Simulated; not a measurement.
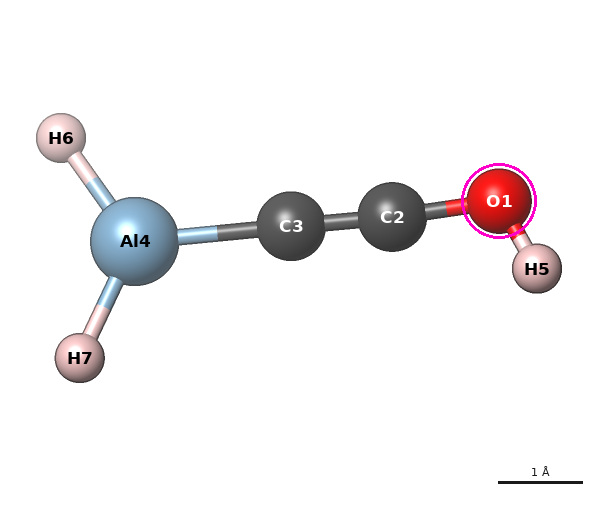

Orthographic view. Distant atoms are faded towards the background colour. Computed geometry: PBE0-D4/def2-TZVP optimisation. No frequency run is at hand to confirm it as a minimum.

### Which atoms are bonded to the circled atom?

The circled atom is O1; it is bonded to C2, H5.

### What is the shortest path along bonds from the circled atom to H6?

O1–C2–C3–Al4–H6, 4 bonds; through space the two are 5.34 Å apart.

### Which two atoms are farthest apart in space?

H5 and H6, 5.98 Å.

Cost: the PBE0-D4/def2-TZVP run behind this (7 atoms in its input) took 13 s (wall time) on 2 threads of Intel Xeon 6975P-C. The host was shared, and the program was a development build.
